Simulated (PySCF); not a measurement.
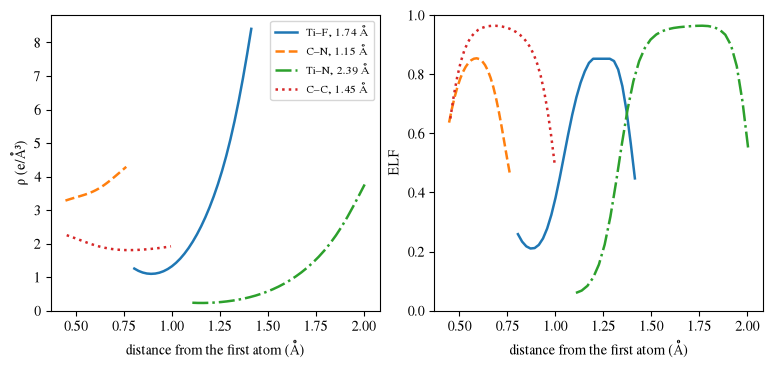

Figure 1: C4H6F4N2Ti (cis-Ti(NCMe)2F4). Total electron density and electron localisation function along straight lines between neighbouring atoms. The curves leave out the atomic cores.

Geometry: PBE0-D3(BJ)/def2-SVP.

These are results of PySCF, CAM-B3LYP/def2-SVPD, SCF density, gas phase, not measurements.

```xyz
17

Ti   -1.1920   -0.2989   -1.5400
N    -1.4844   -0.2809    0.8379
C    -1.8186   -0.2923    1.9400
C    -2.2478   -0.3168    3.3242
H    -3.3459   -0.2910    3.3703
H    -1.8474    0.5558    3.8591
H    -1.8910   -1.2351    3.8116
F    -0.8606   -0.2938   -3.2489
N     1.1392    0.1973   -1.3159
C     2.2706    0.4074   -1.3623
C     3.6916    0.6803   -1.4355
H     3.9849    0.8300   -2.4844
H     4.2604   -0.1650   -1.0231
H     3.9306    1.5891   -0.8654
F    -2.8953   -0.6591   -1.5615
F    -1.2105    1.4349   -1.1827
F    -0.5122   -1.8626   -1.0630
```

### What can be read from the curves?

Ti–F (1.74 Å): ρ is about 1.1 e/Å³ halfway; the ELF peaks at about 0.85 in the valence shell of F, 0.5 Å from its nucleus, and drops to about 0.20 between the two atoms.
C–N (1.15 Å): ρ at the midpoint is about 3.5 e/Å³; the ELF peaks at about 0.85 between the atoms (a multiple bond).
Ti–N (2.39 Å): the density is about 0.23 e/Å³ at the midpoint; the ELF peaks at about 0.95 in the valence shell of N, 0.6 Å from its nucleus, and is about 0.10 at the midpoint.
C–C (1.45 Å): ρ at the midpoint is about 1.8 e/Å³; the ELF peaks at about 0.95 between the atoms; localised, covalent bonding.

The TDDFT CAM-B3LYP/def2-SVPD run behind this (17 atoms in its input) took 84 s of wall time on 2 threads of Intel Xeon 6975P-C, with a peak memory of 2 GiB. The host was shared, so the time is rough.
